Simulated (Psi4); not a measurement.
**CH3P: excited-state calculation**

The run: excited-state calculation of CH3P (phosphethene). Method and program: TDA (PBE0)/def2-TZVP, RKS (Psi4 1.11).

The geometry was optimised with PBE0/def2-TZVP.

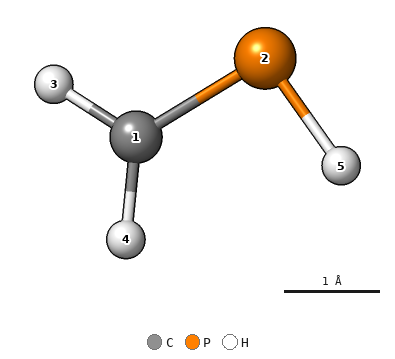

The input geometry (ball-and-stick view, seen at a tilt; atoms are numbered from 1 in the order of the input). Bond lengths as drawn: C–H 1.08 to 1.09 Å, C–P 1.66 Å and H–P 1.43 Å.

Summary

| quantity | value |
| --- | --- |
| outcome | converged |
| total energy | −381.061466 hartree |
| basis functions | 86 |
| HOMO | −7.82 eV |
| LUMO | −1.77 eV |
| dipole moment | 0.95 D |
| lowest excitation | 4.79 eV |
| hardware | 1 thread of Intel Xeon @ 2.90GHz (Ice Lake), 16 GiB of memory available, shared host |
| wall time | 14 s |
| peak memory | 0.48 GiB |

The input (ch3p.dat)
```python
memory 1600 mb

molecule {
  0 1
  C
  P 1 r2
  H 1 r3 2 a3
  H 1 r4 3 a4 2 d4
  H 2 r5 1 a5 4 d5

  r2 = 1.657285
  r3 = 1.085919
  a3 = 119.20957
  r4 = 1.083916
  a4 = 115.67011
  d4 = -179.7332
  r5 = 1.427949
  a5 = 97.60197
  d5 = -0.10598
  units angstrom
  symmetry c1
}

set {
  basis   def2-TZVP
  save_jk true
}

from psi4.driver.procrouting.response.scf_response import tdscf_excitations
e_tot, wfn = energy('pbe0', return_wfn=True)
states = tdscf_excitations(wfn, states=6, tda=True)
```

Launch command:
```bash
psi4 -i ch3p.dat -o ch3p.out -n 1
```

Output
```
Psi4 1.11 release

   => Loading Basis Set <=

    Name: DEF2-TZVP
    Role: ORBITAL
    Keyword: BASIS

         ---------------------------------------------------------
                                   SCF
                              RKS Reference
                        1 Threads,   1525 MiB Core
         ---------------------------------------------------------

  ==> Geometry <==

    Molecular point group: c1
    Full point group: C1

    Geometry (in Angstrom), charge = 0, multiplicity = 1:

       Center              X                  Y                   Z               Mass
    ------------   -----------------  -----------------  -----------------  -----------------
         C           -0.000201435707     0.029669878205    -1.131164974514    12.000000000000
         P           -0.000201435707     0.029669878205     0.526120025486    30.973761998420
         H           -0.000201435707     0.977504046766    -1.661099369952     1.007825032230
         H            0.004347692006    -0.856909427580    -1.754727589692     1.007825032230
         H            0.004442982765    -1.385721247032     0.715024071445     1.007825032230

  Running in c1 symmetry.

  Rotational constants: A =      4.63667  B =      0.55512  C =      0.49576 [cm^-1]
  Rotational constants: A = 139003.92007  B =  16641.97758  C =  14862.59143 [MHz]
  Nuclear repulsion =   48.743159560842457

  Charge       = 0
  Multiplicity = 1
  Electrons    = 24
  Nalpha       = 12
  Nbeta        = 12

  ==> Algorithm <==

  SCF Algorithm Type is DF.
  DIIS enabled.
  MOM disabled.
  Fractional occupation disabled.
  Guess Type is SAD.
  Energy threshold   = 1.00e-06
  Density threshold  = 1.00e-06
  Integral threshold = 1.00e-12

  ==> Primary Basis <==

  Basis Set: DEF2-TZVP
    Blend: DEF2-TZVP
    Number of shells: 36
    Number of basis functions: 86
    Number of Cartesian functions: 96
    Spherical Harmonics?: true
    Max angular momentum: 3

  ==> DFT Potential <==

   => LibXC <=

    Version 7.1.2

   => Composite Functional: PBE0 <=

    PBE0 Hyb-GGA Exchange-Correlation Functional

    Deriv               =              1
    GGA                 =           TRUE
    Meta                =          FALSE

    Exchange Hybrid     =           TRUE
    MP2 Hybrid          =          FALSE

   => Exchange Functionals <=

    0.7500   Perdew, Burke & Ernzerhof

   => Exact (HF) Exchange <=

    0.2500               HF

   => Correlation Functionals <=

    1.0000   Perdew, Burke & Ernzerhof

   => LibXC Density Thresholds  <==

    XC_HYB_GGA_XC_PBEH:  1.00E-15

   => Molecular Quadrature <=

    Radial Scheme          =       TREUTLER
    Pruning Scheme         =           NONE
    Nuclear Scheme         =       TREUTLER

    Blocking Scheme        =         OCTREE
    BS radius alpha        =              1
    Pruning alpha          =              1
    Radial Points          =             75
    Spherical Points       =            302
    Total Points           =         108728
    Total Blocks           =            870
    Max Points             =            254
    Max Functions          =             86
    Weights Tolerance      =       1.00E-15

   => Loading Basis Set <=

    Name: (DEF2-TZVP AUX)
    Role: JKFIT
    Keyword: DF_BASIS_SCF

  ==> Integral Setup <==

  DFHelper Memory: AOs need 0.016 GiB; user supplied 0.876 GiB.
  SCF_SUBTYPE=INCORE selected. In-core MEM_DF algorithm will be used.
  Using in-core AOs.

  ==> MemDFJK: Density-Fitted J/K Matrices <==

    J tasked:                   Yes
    K tasked:                   Yes
    wK tasked:                   No
    Memory [MiB]:               897
    Algorithm:                 Core
    Schwarz Cutoff:           1E-12
    Mask sparsity (%):       0.1352
    Fitting Condition:        1E-10

   => Auxiliary Basis Set <=

  Basis Set: (DEF2-TZVP AUX)
    Blend: DEF2-UNIVERSAL-JKFIT
    Number of shells: 81
    Number of basis functions: 257
    Number of Cartesian functions: 304
    Spherical Harmonics?: true
    Max angular momentum: 4

  Cached 100.0% of DFT collocation blocks in 0.242 [GiB].

  Minimum eigenvalue in the overlap matrix is 1.3445508926E-03.
  Reciprocal condition number of the overlap matrix is 2.2155407122E-04.
    Using symmetric orthogonalization.

  ==> Pre-Iterations <==

  SCF Guess: Superposition of Atomic Densities via on-the-fly atomic UHF (no occupation information).

   -------------------------
    Irrep   Nso     Nmo
   -------------------------
     A         86      86
   -------------------------
    Total      86      86
   -------------------------

  ==> Iterations <==

                           Total Energy        Delta E     RMS |[F,P]|

   @DF-RKS iter SAD:  -380.62155706650339   -3.80622e+02   0.00000e+00
   @DF-RKS iter   1:  -380.79301538506172   -1.71458e-01   8.63457e-03 ADIIS/DIIS
   @DF-RKS iter   2:  -380.36614165614304    4.26874e-01   1.14646e-02 ADIIS/DIIS
   @DF-RKS iter   3:  -381.04025663075316   -6.74115e-01   2.15079e-03 ADIIS/DIIS
   @DF-RKS iter   4:  -381.05966949509207   -1.94129e-02   6.72653e-04 ADIIS/DIIS
   @DF-RKS iter   5:  -381.06137469552175   -1.70520e-03   1.46274e-04 ADIIS/DIIS
   @DF-RKS iter   6:  -381.06146142877395   -8.67333e-05   3.32621e-05 DIIS
   @DF-RKS iter   7:  -381.06146579197127   -4.36320e-06   1.13254e-05 DIIS
   @DF-RKS iter   8:  -381.06146636296762   -5.70996e-07   2.30954e-06 DIIS
   @DF-RKS iter   9:  -381.06146638544652   -2.24789e-08   3.52485e-07 DIIS
  Energy and wave function converged.

  ==> Post-Iterations <==

   Electrons on quadrature grid:
      Ntotal   =   24.0000085319 ; deviation = 8.532e-06

    Orbital Energies [Eh]
    ---------------------

    Doubly Occupied:

       1A    -77.207771     2A    -10.247945     3A     -6.605751
       4A     -4.742020     5A     -4.740581     6A     -4.736753
       7A     -0.752198     8A     -0.577242     9A     -0.464651
      10A     -0.390982    11A     -0.293090    12A     -0.287345

    Virtual:

      13A     -0.065147    14A      0.027316    15A      0.077347
      16A      0.106768    17A      0.120334    18A      0.179116
      19A      0.214911    20A      0.224897    21A      0.241372
      22A      0.243313    23A      0.269720    24A      0.298938
      25A      0.311412    26A      0.362554    27A      0.378490
      28A      0.428520    29A      0.474993    30A      0.512132
      31A      0.569965    32A      0.620031    33A      0.650105
      34A      0.708592    35A      0.882426    36A      0.918980
      37A      0.954592    38A      0.972740    39A      1.218015
      40A      1.228675    41A      1.241764    42A      1.260034
      43A      1.288317    44A      1.367011    45A      1.370269
      46A      1.371904    47A      1.440259    48A      1.452302
      49A      1.477186    50A      1.500159    51A      1.507328
      52A      1.560547    53A      1.593198    54A      1.647961
      55A      1.813251    56A      1.830790    57A      1.852131
      58A      1.968905    59A      1.995728    60A      2.055760
      61A      2.062119    62A      2.157098    63A      2.249745
      64A      2.427722    65A      2.545898    66A      2.589839
      67A      2.656440    68A      2.711245    69A      2.776337
      70A      2.972158    71A      3.060817    72A      3.132132
      73A      3.231458    74A      3.248798    75A      3.302195
      76A      3.366237    77A      3.370955    78A      3.566807
      79A      3.685453    80A      4.152892    81A      4.362448
      82A      7.277212    83A      7.385850    84A      7.655451
      85A     15.010947    86A     22.004365

    Final Occupation by Irrep:
              A
    DOCC [    12 ]
    NA   [    12 ]
    NB   [    12 ]

  @DF-RKS Final Energy:  -381.06146638544652

   => Energetics <=

    Nuclear Repulsion Energy =             48.7431595608424573
    One-Electron Energy =                -621.6620017887252061
    Two-Electron Energy =                 214.2114490188171771
    DFT Exchange-Correlation Energy =     -22.3540731763809077
    Empirical Dispersion Energy =           0.0000000000000000
    VV10 Nonlocal Energy =                  0.0000000000000000
    Total Energy =                       -381.0614663854465221

Computation Completed

Properties will be evaluated at   0.000000,   0.000000,   0.000000 [a0]

Properties computed using the SCF density matrix

 Multipole Moments:

 ------------------------------------------------------------------------------------
     Multipole            Electronic (a.u.)      Nuclear  (a.u.)        Total (a.u.)
 ------------------------------------------------------------------------------------

 L = 1.  Multiply by 2.5417464519 to convert [e a0] to [Debye]
 Dipole X            :         -0.0061517            0.0082375            0.0020858
 Dipole Y            :          1.0192857           -1.2133160           -0.1940303
 Dipole Z            :          2.6987692           -3.0159884           -0.3172193
 Magnitude           :                                                    0.3718604

 ------------------------------------------------------------------------------------

	total time  =          4 seconds =       0.07 minutes

******************************************************************************************
**********                               WARNING                                **********
**********       The names of excited state variables changed between 1.5       **********
**********     and 1.6. For a quick solution, remove the symmetry specifier     **********
**********   from the variable name. For full details, see 'Notes on Psivars'   **********
**********                        in the documentation.                         **********
******************************************************************************************

         ---------------------------------------------------------
                         TDSCF excitation energies
         ---------------------------------------------------------

  ==> Options <==

     Residual threshold  : 1.0000e-04
     Initial guess       : denominators
     Reference           : RHF
     Solver type         : TDA (Davidson)

  ==> Requested Excitations <==

      6 singlet states with A symmetry

  ==> Seeking the lowest 6 singlet states with A symmetry

                         Generalized Davidson Solver

  ==> Options <==

    Max number of iterations        = 60
    Eigenvector tolerance           = 1.0000e-04
    Max number of expansion vectors = 1200

  => Iterations <=
                           Max[D[value]]     Max[|R|]   # vectors
  DavidsonSolver iter   1:   3.16805e-01  1.49583e-01     24
  DavidsonSolver iter   2:   1.92139e-02  2.23729e-02     30
  DavidsonSolver iter   3:   3.58554e-04  3.03059e-03     36
  DavidsonSolver iter   4:   5.54240e-06  3.30140e-04     42
  DavidsonSolver iter   5:   7.27879e-08  6.10598e-05     44      Converged

******************************************************************************************
**********                               WARNING                                **********
**********  Length-gauge rotatory strengths are **NOT** gauge-origin invariant  **********
******************************************************************************************

                                    Excitation Energy         Total Energy        Oscillator Strength             Rotatory Strength
     #   Sym: GS->ES (Trans)        au              eV              au          au (length)    au (velocity)    au (length)    au (velocity)
    ---- -------------------- --------------- --------------- --------------- --------------- --------------- --------------- ---------------
     1        A->A (1 A)       0.17601         4.78956        -380.88545       0.0170          0.0023          0.0004          0.0000
     2        A->A (1 A)       0.23400         6.36741        -380.82747       0.2677          0.0021         -0.0028         -0.0001
     3        A->A (1 A)       0.25219         6.86254        -380.80927       0.0090          0.0064          0.0015          0.0000
     4        A->A (1 A)       0.25868         7.03893        -380.80279       0.0000          0.0058          0.0010          0.0004
     5        A->A (1 A)       0.28858         7.85273        -380.77288       0.2475          0.0522         -0.0000         -0.0003
     6        A->A (1 A)       0.31408         8.54650        -380.74739       0.0019          0.0001         -0.0003         -0.0003

Contributing excitations
Only contributions with abs(coeff) > 1.00e-01 will be printed:

Excited State    1 (1 A):   0.17601 au   258.86 nm f = 0.0170
  Sums of squares: Xssq =  1.000000e+00
     11a  ->  13a     0.991361 (98.280%)

Excited State    2 (1 A):   0.23400 au   194.72 nm f = 0.2677
  Sums of squares: Xssq =  1.000000e+00
     11a  ->  14a    -0.248704 ( 6.185%)
     11a  ->  21a    -0.113561 ( 1.290%)
     12a  ->  13a     0.916980 (84.085%)

Excited State    3 (1 A):   0.25219 au   180.67 nm f = 0.0090
  Sums of squares: Xssq =  1.000000e+00
     10a  ->  13a    -0.602272 (36.273%)
     12a  ->  14a     0.792894 (62.868%)

Excited State    4 (1 A):   0.25868 au   176.14 nm f = 0.0000
  Sums of squares: Xssq =  1.000000e+00
     10a  ->  13a    -0.787357 (61.993%)
     12a  ->  14a    -0.605245 (36.632%)

Excited State    5 (1 A):   0.28858 au   157.89 nm f = 0.2475
  Sums of squares: Xssq =  1.000000e+00
     10a  ->  15a    -0.116488 ( 1.357%)
     11a  ->  14a     0.935913 (87.593%)
     11a  ->  16a     0.121840 ( 1.484%)
     11a  ->  17a     0.125362 ( 1.572%)
     12a  ->  13a     0.201864 ( 4.075%)

Excited State    6 (1 A):   0.31408 au   145.07 nm f = 0.0019
  Sums of squares: Xssq =  1.000000e+00
     12a  ->  15a    -0.978381 (95.723%)
     12a  ->  16a    -0.137425 ( 1.889%)

******************************************************************************************
**********                               WARNING                                **********
**********       The names of excited state variables changed between 1.5       **********
**********     and 1.6. For a quick solution, remove the symmetry specifier     **********
**********   from the variable name. For full details, see 'Notes on Psivars'   **********
**********                        in the documentation.                         **********
******************************************************************************************

    Psi4 run time: 0:00:12.31
```

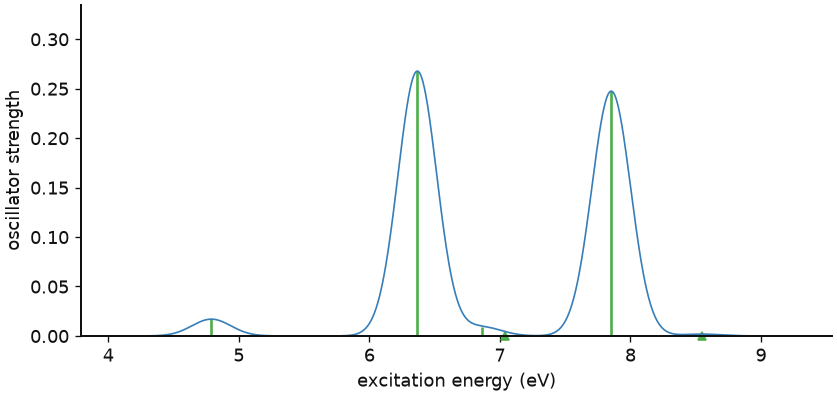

Computed excitations as sticks (degenerate states added up, dark ones marked on the axis), with a Gaussian envelope of 0.35 eV full width at half maximum, scaled to the tallest. Of the 6 states the lowest lies at 4.79 eV (f = 0.017); the strongest line is at 6.37 eV, or 195 nm (f = 0.268).

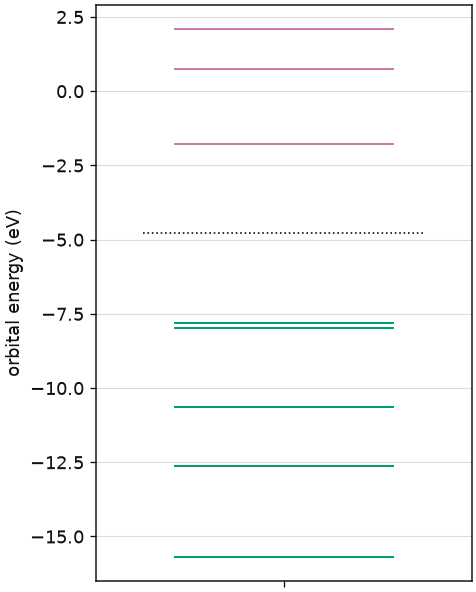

Orbital energies near the frontier; the dotted line parts filled from empty levels, and levels within 0.02 eV of each other stand side by side. Highest filled −7.82 eV, lowest empty −1.77 eV, 6.05 eV apart.
